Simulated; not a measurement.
**ZrBrCl: properties of a relaxed candidate**

The task, for ZrBrCl: compute bands, density of states and charges, tighten the relaxation, compute its phonons and see how the gap depends on the functional.

Program: an electronic-structure code. Level of theory: DFT PBE, scalar-relativistic, plane waves, PAW, unless a step names another level. These are calculated values, not measurements.

### Step 1. The starting structure

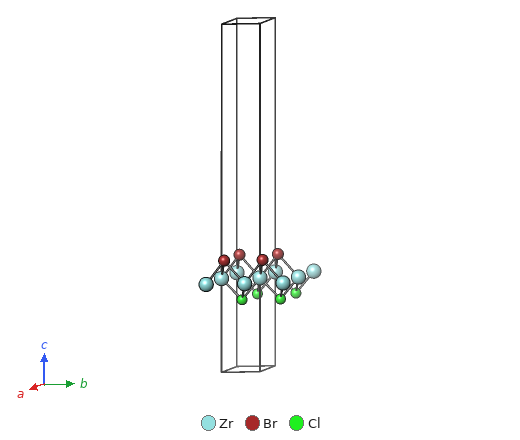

Start, viewed slightly off an axis; zirconium light teal, bromine red, chlorine green. 2×2×1 cells are drawn. Atoms on the faces are drawn again on the opposite ones.

Coordinates:

```
CELL_PARAMETERS angstrom
3.41995 0.00000 0.00000
-1.70997 2.96176 0.00000
0.00000 0.00000 31.19271
ATOMIC_POSITIONS crystal
Zr 0.00000 0.00000 0.26954
Br 0.66667 0.33333 0.33159
Cl 0.33333 0.66667 0.21291
```

It is the end of an earlier relaxation with the same method, from a generated guess; it is a trial structure. At a tolerance of 0.05 Å it has layer group p3m1 (No. 69); it has 3.38 Å²/atom, an uncorrected energy of -1.40 eV/atom over the elements.

Only a and b are periodic; c spans vacuum, so the box's volume, pressure and space group aren't properties of the sheet.

### Step 2. Bands, states and charges

Input file input.yaml:

```yaml
crystal:
  lattice:
    - [3.4199455799, 2.4e-07, 0.0]
    - [-1.7099729978, 2.9617596318, 0.0]
    - [0.0, 0.0, 31.1927135339]
  atoms:
    - { symbol: Zr, position: [0.0, 0.0, 0.2695405498] }
    - { symbol: Br, position: [0.6666666667, 0.3333333333, 0.3315894148] }
    - { symbol: Cl, position: [0.3333333333, 0.6666666667, 0.2129063003] }
  periodic: [true, true, false]
basis:
  ecutwfc: 420
kpoints:
  mp_grid: { grid: [18, 18, 1] }
  band_path:
    path:
      - [0.0, 0.0, 0.0]
      - [0.5, 0.0, 0.0]
      - [0.33333333, 0.33333333, 0.0]
      - [0.0, 0.0, 0.0]
    npoints: 14
hamiltonian:
  xc: pbe
scf:
  occupations: { method: gaussian, width: 0.1 }
  n_extra_bands: 7
output:
  forces: true
  stress: true
  eigenvalues: true
  populations: true
  dos: { projected: true, de: 0.02, nscf_kmesh: { grid: [22, 22, 1] } }
  bader: true
```

Command:

```console
$ dft run input.yaml --threads 1 --pin off --max-ram 2560MiB --backend cpu --events-out ev --progress --plain --runs-dir out
```

Log:

```text
Warning: RAYON_NUM_THREADS=1 ignored (pool sized by the plan → 1); use --threads N
scf.n_extra_bands = 7 over 13 filled bands (N_el = 26.0): the run solves 20 bands
Engine: dft, x86_64-unknown-linux-gnu
Pseudopotentials: kind: paw
Pseudopotential: Zr, paw, valence charge 12, recommended cutoff 420 eV (normal), Zr.paw
Pseudopotential: Br, paw, valence charge 7, recommended cutoff 420 eV (normal), Br.paw
Pseudopotential: Cl, paw, valence charge 7, recommended cutoff 420 eV (normal), Cl.paw
Functional definition: PBE
  parameter kappa = 0.804
  parameter beta = 0.06672455060314922
  exchange = pbe_x(kappa = kappa, mu = beta*pi^2/3)
  correlation = pbe_c(beta = beta)
Crystal: 3 atoms, lattice volume = 315.953 Å³
Basis set: ecut = 420 eV, 6165 PW (Γ), exchange–correlation on 48×48×432 points (8 copies of the dense FFT grid, shifted against one another)
Bands: 20, of which v1, the nominal top of the filled ones, is band 13 counted from 1 (12 counted from 0)
Symmetry: 6 space group operations
Space group: P3m1 (ITA 156), of the structure as read, at distance tolerance 6.8e-5 Å
k-points: 37 of 324 (time reversal used)
Non-local potential: Zr, projectors of the file, l = 0: 3, l = 1: 2, l = 2: 2, l = 3: 2
Non-local potential: Br, projectors of the file, l = 0: 2, l = 1: 2, l = 2: 2
Non-local potential: Cl, projectors of the file, l = 0: 2, l = 1: 2, l = 2: 2
PAW form: soft (Blöchl's): semilocal exchange-correlation on the pseudo side does not see the compensation charge
PAW one-centre angular grid: Zr, 590 points (default); XC on 64 Gauss nodes
PAW one-centre angular grid: Br, 110 points (default); XC on 64 Gauss nodes
PAW one-centre angular grid: Cl, 110 points (default); XC on 64 Gauss nodes
Initial density: superposition of atomic densities (neutral atoms: chi_scale 0, normalization atom), corrected by the library's trained network
Initial wavefunctions: pseudopotential atomic-orbital guess
Functional: x = pbe(κ = 0.804, μ = 0.2195149727645171), c = pbe(β = 0.06672455060314922)
SCF iter   1: F=—  HF=-8050.666833 eV  |F-HF|=—  |Δ(HF+E_count)|=         —  Δρ=1.69e-3  dr2=4.87e-2  ethr=1.77e-3  ⟨swp⟩=14.4  Hψ=6918  notcnv=0
preconditioner: auto → LDOS  [metal: Δε(μ)=0.037 eV  Ē_g=10.698 eV  σ=0.100 eV  W_gap=0.21  n_scr=16 (ndim 8)  ℏωp=8.9 eV  f_vac=0.758  D(μ)=1.10/eV (n_scr^D=6)  β→1.0]
SCF iter   2: F=—  HF=-8050.666703 eV  |F-HF|=—  |Δ(HF+E_count)|=   1.30e-4  Δρ=1.44e-3  dr2=2.35e-2  ethr=1.87e-4  ⟨swp⟩=2.9  Hψ=1682  notcnv=0  defer=87
SCF iter   3: F=—  HF=-8050.661573 eV  |F-HF|=—  |Δ(HF+E_count)|=   5.13e-3  Δρ=3.72e-4  dr2=1.02e-3  ethr=9.05e-5  ⟨swp⟩=2.4  Hψ=1073  notcnv=0  defer=87
SCF iter   4: F=—  HF=-8050.661577 eV  |F-HF|=—  |Δ(HF+E_count)|=   3.67e-6  Δρ=8.61e-5  dr2=2.28e-5  ethr=3.91e-6  ⟨swp⟩=3.1  Hψ=1323  notcnv=0  defer=87
SCF iter   5: F=—  HF=-8050.661595 eV  |F-HF|=—  |Δ(HF+E_count)|=   1.88e-5  Δρ=3.02e-5  dr2=3.36e-6  ethr=8.76e-8  ⟨swp⟩=3.5  Hψ=1684  notcnv=0  defer=87
SCF iter   6: F=—  HF=-8050.661596 eV  |F-HF|=—  |Δ(HF+E_count)|=   4.91e-7  Δρ=6.55e-6  dr2=1.26e-7  ethr=1.29e-8  ⟨swp⟩=2.5  Hψ=1143  notcnv=0  defer=87
SCF iter   7: F=-8050.661596 eV  HF=-8050.661596 eV  |F-HF|=1.99e-9  |Δ(HF+E_count)|=   3.88e-7  Δρ=1.14e-6  dr2=9.06e-9  ethr=3.85e-10  ⟨swp⟩=20.5  Hψ=5988  notcnv=0
SCF 1 converged in 7 iterations: F = -8050.661596 eV  dr2 = 9.06e-9
NSCF: frozen V_eff on 43 k-points
NSCF: frozen V_eff on 52 k-points
SCF converged after 7 iterations
Free energy (F): -8050.661596 eV
Harris-Foulkes:  -8050.661596 eV  (|F-HF|=1.99e-9)
Internal energy: -8050.656147 eV  (E = F + TS)
E sigma→0 (E₀):  -8050.658871 eV
Entropy (-TS):   -0.005450 eV (-1.817 meV/atom)
Fermi energy:    -4.076478 eV
--- Per-component energies (eV) ---
  E_band       = -504.037359
  E_kinetic    = 628.984755
  E_local      = -38040.992466  (includes V_loc(G=0)·N_el)
  E_nonlocal   = 178.989826
  E_hartree    = 18617.559804
  E_xc         = -533.777055
  E_vxc        = -417.362114  (∫ρ·V_xc dr)
  E_paw        = -5860.027187  (= ΣΔE_a)
  E_vpaw       = -88.769387  (= ΣTr[D̂ρ^β])
  E_aug_tail   = 0.000115  (compensation charges beyond the density's cutoff)
  E_ewald      = 16958.606062
  E_smearing   = -0.005450  (= −TS)
  E_closure    = 0.000000  (closes the sum)
  Σ components = -8050.661596   (vs F -8050.661596, Δ=0.00e0)
--- Forces (eV/Å), atoms counted from 1 ---
  atom   1  Zr     0.00000000     0.00000000     0.00089719
  atom   2  Br    -0.00000000     0.00000000    -0.00285386
  atom   3  Cl     0.00000000     0.00000000     0.00196382
  max |Σ_I F_I| component: 7.15e-6 eV/Å
--- 2D stress c σ (N/m, compression-positive) ---
       -0.002448       0.000000       0.000000
        0.000000      -0.002448       0.000000
        0.000000       0.000000       0.000000
  P = ½ c Tr σ = -0.0024 N/m
--- Band table (eV; the first three rows and the last of 37) ---
  k-point 0: bands = ["-53.8719", "-32.0350", "-31.7104", "-31.7104", "-21.5074", "-21.0489", "-10.9139", "-9.1458", "-8.3839", "-8.3839", "-6.8926", "-6.8926", "-5.0770", "-3.5312", "-3.5312", "-1.8717 (-1.8717°)", "-1.8717 (-1.8717°)", "-1.4924 (-1.4924°)", "-0.5688", "-0.0200"]
  k-point 1: bands = ["-53.8706", "-32.0315", "-31.7249", "-31.7135", "-21.4839", "-21.0376", "-10.8691", "-9.2038", "-8.4148", "-8.3939", "-7.0820", "-6.9344", "-5.0328", "-3.5948", "-3.4757", "-1.9363 (-1.9363°)", "-1.8478 (-1.8478°)", "-1.3517 (-1.3518°)", "-0.4805", "0.0416"]
  k-point 2: bands = ["-53.8667", "-32.0213", "-31.7662", "-31.7225", "-21.4165", "-21.0035", "-10.7402", "-9.3603", "-8.5173", "-8.4256", "-7.5588", "-7.0458", "-4.9277", "-3.7500", "-3.3154", "-2.0348", "-1.7804 (-1.7804°)", "-0.9976 (-0.9977°)", "-0.2575", "0.2123"]
  k-point 36: bands = ["-53.8218", "-32.0315", "-32.0231", "-31.9018", "-20.7855", "-20.3154", "-10.3146", "-10.2509", "-10.0461", "-9.5261", "-9.4200", "-9.0637", "-3.5734", "-3.5298", "-1.9743", "-1.1091", "-1.0336", "1.3009", "3.0745", "3.1751"]
  ° read free of the cell's end (the report's vacuum.weakly_bound_levels)
--- Löwdin populations: 3 sites ---
  site symbol       q [e]
     0     Zr     11.6089
     1     Br      7.0654
     2     Cl      7.1811
  spilling = 0.005563 (of n_electrons = 26.000000)
--- Bader charges: 3 sites ---
  site symbol  charge [e]  shift [e]
     0     Zr      1.4188     0.0009
     1     Br     -0.6809     0.0004
     2     Cl     -0.7380     0.0005
  estimated error of the sums over rays = 6.0e-4 e
```

Run time: 3.3 min. Hardware: 1 thread of Intel Xeon at 2.50GHz (Skylake/Cascade Lake), shared host; peak memory 0.64 GiB.

Per atom:

| atom | Löwdin electrons | Bader charge (e) | Bader volume (Å³) |
| --- | --- | --- | --- |
| Zr1 | 11.61 | +1.42 | 16.0 |
| Br2 | 7.07 | -0.68 | 30.1 |
| Cl3 | 7.18 | -0.74 | 26.8 |

From bands.tsv, the levels nearest the Fermi level at the path's corners, in eV from the Fermi level:

```
point  band 10  band 11  band 12  band 13  band 14  band 15  band 16  band 17
    Γ    -4.31    -2.82    -2.82    -1.00     0.55     0.55     2.21     2.21
    M    -4.83    -4.77    -3.69    -1.66     2.47     2.71     3.17     3.21
    K    -5.45    -5.34    -4.99     0.50     0.55     2.10     2.97     3.04
    Γ    -4.31    -2.82    -2.82    -1.00     0.55     0.55     2.21     2.21
```

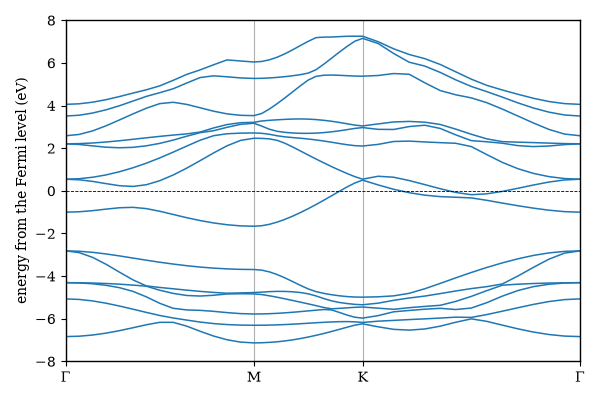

Bands along the path. Deeper bands lie below the window drawn.

States per cell in windows of 1 eV, from dos.tsv and pdos.tsv (zero at the Fermi level):

```csv
from,to,total,Zr 4d,Br 4p,Cl 3p
-7,-6,3.00,0.33,1.00,1.39
-6,-5,3.75,0.49,1.24,1.87
-5,-4,3.73,0.34,1.59,1.70
-4,-3,1.27,0.12,1.03,0.10
-3,-2,0.13,0.01,0.10,0.01
-2,-1,0.62,0.52,0.04,0.04
-1,0,1.37,1.08,0.12,0.11
0,1,1.45,1.18,0.10,0.07
1,2,1.00,0.83,0.05,0.03
2,3,4.43,3.35,0.33,0.32
3,4,1.89,0.92,0.15,0.13
```

The solved bands begin to run out at 4.1 eV, so nothing above is shown.

Below -7 eV lie 12 or so more states.

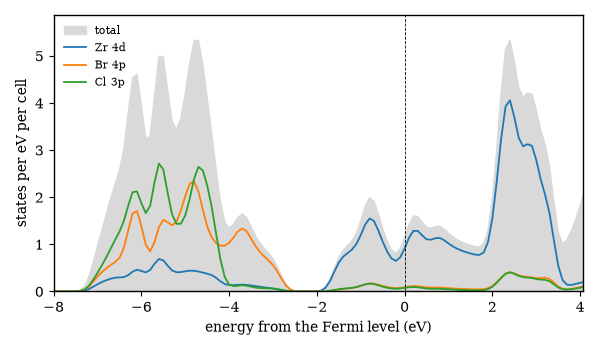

Total and projected density of states, smoothed over about 0.40 eV.

### Step 3. Variant: ecutwfc 18.4 Ry, xc rpbe, n_extra_bands 2

Input file input.yaml:

```yaml
crystal:
  lattice:
    - [3.4199455799, 2.4e-07, 0.0]
    - [-1.7099729978, 2.9617596318, 0.0]
    - [0.0, 0.0, 31.1927135339]
  atoms:
    - { symbol: Zr, position: [0.0, 0.0, 0.2695405498] }
    - { symbol: Br, position: [0.6666666667, 0.3333333333, 0.3315894148] }
    - { symbol: Cl, position: [0.3333333333, 0.6666666667, 0.2129063003] }
  periodic: [true, true, false]
basis:
  ecutwfc: "18.4 Ry"
kpoints:
  mp_grid: { grid: [18, 18, 1] }
hamiltonian:
  xc: rpbe
scf:
  occupations: { method: gaussian, width: 0.1 }
  n_extra_bands: 2
output:
  forces: true
  eigenvalues: true
  stress: true
```

Command:

```console
$ dft run input.yaml --threads 1 --pin off --max-ram 2560MiB --backend cpu --events-out ev --progress --plain --runs-dir out
```

Log (excerpt; [...] marks lines left out):

```text
Warning: basis.ecutwfc = 250.34475346308957 eV is below the records' recommended 420 eV, and the density's cutoff is lower with it unless basis.ecutrho_ratio is high enough to keep the records' density cutoff: compare with a run at a higher cutoff
Warning: RAYON_NUM_THREADS=1 ignored (pool sized by the plan → 1); use --threads N
scf.n_extra_bands = 2 over 13 filled bands (N_el = 26.0): the run solves 15 bands
[...]
Pseudopotentials: kind: paw
Pseudopotential: Zr, paw, valence charge 12, recommended cutoff 420 eV (normal), Zr.paw
Pseudopotential: Br, paw, valence charge 7, recommended cutoff 420 eV (normal), Br.paw
Pseudopotential: Cl, paw, valence charge 7, recommended cutoff 420 eV (normal), Cl.paw
Functional definition: RPBE
[...]
Crystal: 3 atoms, lattice volume = 315.953 Å³
Basis set: ecut = 250.34475346308957 eV, 2907 PW (Γ), exchange–correlation on 36×36×324 points (8 copies of the dense FFT grid, shifted against one another)
[...]
k-points: 37 of 324 (time reversal used)
[...]
SCF iter   1: F=—  HF=-8066.991657 eV  |F-HF|=—  |Δ(HF+E_count)|=         —  Δρ=3.50e-3  dr2=6.71e-2  ethr=1.77e-3  ⟨swp⟩=10.8  Hψ=4441  notcnv=0
[...]
SCF iter   7: F=-8066.986080 eV  HF=-8066.986080 eV  |F-HF|=1.84e-8  |Δ(HF+E_count)|=   6.50e-7  Δρ=3.29e-6  dr2=5.42e-8  ethr=3.85e-10  ⟨swp⟩=10.6  Hψ=3606  notcnv=0
[...]
SCF converged after 7 iterations
Free energy (F): -8066.986080 eV
[...]
E sigma→0 (E₀):  -8066.983373 eV
Entropy (-TS):   -0.005412 eV (-1.804 meV/atom)
Fermi energy:    -3.994764 eV
[...]
--- Forces (eV/Å), atoms counted from 1 ---
  atom   1  Zr     0.00000000     0.00000000     0.04697365
  atom   2  Br     0.00000000     0.00000000     0.21421887
  atom   3  Cl    -0.00000000     0.00000000    -0.26120740
[...]
--- 2D stress c σ (N/m, compression-positive) ---
        1.789337       0.000000       0.000000
        0.000000       1.789337       0.000000
        0.000000       0.000000       0.000000
  P = ½ c Tr σ = 1.7893 N/m
--- Band table (eV; the first three rows and the last of 37) ---
  k-point 0: bands = ["-53.9003", "-32.0371", "-31.7190", "-31.7190", "-21.4288", "-20.9259", "-10.8338", "-9.0691", "-8.3253", "-8.3253", "-6.8338", "-6.8338", "-5.0002", "-3.4527", "-3.4527"]
[...]
```

Wall time 22 s (1 thread of Intel Xeon at 2.50GHz (Skylake/Cascade Lake), shared host); peak memory 0.4 GiB.

| run | ending | energy change | gap (eV) | force (eV/Å) | cycles | time |
| --- | --- | --- | --- | --- | --- | --- |
| step 2 | converged | - | 0.00 | 0.00 | 7 | 3.3 min |
| variant | converged | not comparable | 0.00 | 0.26 | 7 | 22 s |

After a change of functional the difference of the totals has no physical meaning; the largest force goes from 0.00 to 0.26 eV/Å. The cutoff changed too. The cutoff is under what these potentials recommend, as the log warns, so basis error is mixed in.

### Step 4. Tight relaxation for the response runs, on the response runs' mesh and smearing

Input file input.yaml:

```yaml
crystal:
  lattice:
    - [3.4199455799, 2.4e-07, 0.0]
    - [-1.7099729978, 2.9617596318, 0.0]
    - [0.0, 0.0, 31.1927135339]
  atoms:
    - { symbol: Zr, position: [0.0, 0.0, 0.2695405498] }
    - { symbol: Br, position: [0.6666666667, 0.3333333333, 0.3315894148] }
    - { symbol: Cl, position: [0.3333333333, 0.6666666667, 0.2129063003] }
  periodic: [true, true, false]
basis:
  ecutwfc: 420
kpoints:
  mp_grid: { grid: [18, 18, 1] }
hamiltonian:
  xc: pbe
scf:
  occupations: { method: fermi_dirac, width: 0.15 }
output:
  forces: true
  stress: true
  eigenvalues: true
  write_density: true
  write_potential: true
  elf: true
  volumetric_format: npy
relax:
  adjacent_minimum: "off"
  f_tol: 0.001
  max_steps: 60
  cell: { stress_2d_tol: 0.005 }
```

Command:

```console
$ dft run input.yaml --threads 1 --pin off --max-ram 2560MiB --backend cpu --events-out ev --progress --plain --runs-dir out
```

Log (excerpt; [...] marks lines left out):

```text
Warning: RAYON_NUM_THREADS=1 ignored (pool sized by the plan → 1); use --threads N
band count auto-derived: 18 (N_el = 26.0; filled up to band 13; 17 by the electrons, moments and atoms)
[...]
Pseudopotentials: kind: paw
Pseudopotential: Zr, paw, valence charge 12, recommended cutoff 420 eV (normal), Zr.paw
Pseudopotential: Br, paw, valence charge 7, recommended cutoff 420 eV (normal), Br.paw
Pseudopotential: Cl, paw, valence charge 7, recommended cutoff 420 eV (normal), Cl.paw
Functional definition: PBE
[...]
Crystal: 3 atoms, lattice volume = 315.953 Å³
Basis set: ecut = 420 eV, 6165 PW (Γ), exchange–correlation on 48×48×432 points (8 copies of the dense FFT grid, shifted against one another)
Bands: 18, of which v1, the nominal top of the filled ones, is band 13 counted from 1 (12 counted from 0)
Symmetry: 6 space group operations
[...]
  k-point 0: bands = ["-53.8624", "-32.0245", "-31.7059", "-31.7059", "-21.5041", "-21.0433", "-10.9073", "-9.1379", "-8.4043", "-8.4043", "-6.9130", "-6.9130", "-5.0479", "-3.5291", "-3.5291", "-1.8724", "-1.8724", "-1.5068"]
[...]
  ° read free of the cell's end (the report's vacuum.weakly_bound_levels)
--- Relaxed structure (4 steps of the walk, 4 accepted, 1 SCFs on fresh bases) ---
  F+E_penalty+E_count = -8050.70108340 eV   max|allowed force component| = 4.621e-5 eV/Å   (the final SCF, on the basis selected at the relaxed cell)
  cell:  # Å, volume = 317.0997 Å³
    - [3.426147046534556, 2.4043745526630116e-7, 3.5779828699874105e-82]
    - [-1.7130737314922224, 2.967130259181223, -1.561362249958299e-82]
    - [3.2634143295268484e-81, 2.3973513514888607e-82, 31.1927135339]
  atoms:
    - { symbol: Zr, position: [-3.029831511805978e-21, 4.889860180292243e-22, 0.2695380406070253] }
    - { symbol: Br, position: [0.6666666666666666, 0.3333333333333333, 0.33148122888065257] }
    - { symbol: Cl, position: [0.33333333333333326, 0.6666666666666666, 0.21301699541232208] }
```

It took 5 min on 1 thread of Intel Xeon at 2.50GHz (Skylake/Cascade Lake), shared host; peak memory 0.61 GiB.

The steps of the relaxation:

| step | energy from step 1 (eV/cell) | largest force component (eV/Å) | area (Å²) |
| --- | --- | --- | --- |
| 1 | 0.0000 | 0.0081 | 10.129 |
| 2 | -0.0001 | 0.0145 | 10.168 |
| 3 | -0.0002 | 0.0027 | 10.167 |
| 4 | -0.0002 | 0.0001 | 10.166 |
| 5 | -0.0002 | 0.0000 | 10.166 |

Step 1 is the start. The plane-wave basis is chosen anew at step 5, where the geometry repeats and the energy can jump.

|  | before | after |
| --- | --- | --- |
| a (Å) | 3.420 | 3.426 |
| b (Å) | 3.420 | 3.426 |
| γ (°) | 120.0 | 120.0 |
| area (Å²/atom) | 3.38 | 3.39 |
| thickness between outermost nuclei (Å) | 3.70 | 3.70 |
| shortest distance (Å) | 2.649 | 2.650 |
| layer group | p3m1 (No. 69) | p3m1 (No. 69) |

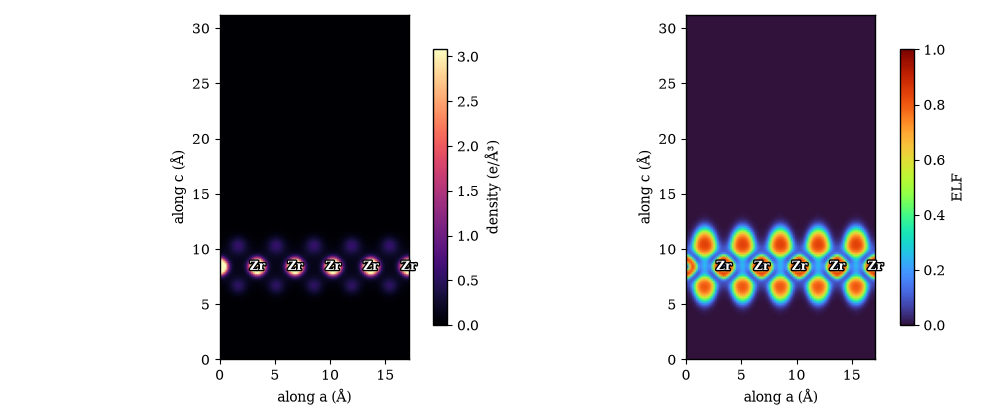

Density (left) and ELF (right) in a lattice plane of the grid's cell (edges 3.43 and 31.19 Å, at 0.000 of the third edge), which holds Zr. Only atoms in the plane are labelled; the density scale stops at 3.08 e/Å³. Both are smooth fields of the valence electrons: close to the nuclei they are not physical.

Maxima of ELF outside the ion cores: 0.91 beside Cl, off the lines to its neighbours, 0.8 Å from Cl; 0.90 beside Br, off the lines to its neighbours, 0.9 Å from Br; 0.89 on the Br–Zr line, 0.9 Å from Br.

[end of part 1 of 2]
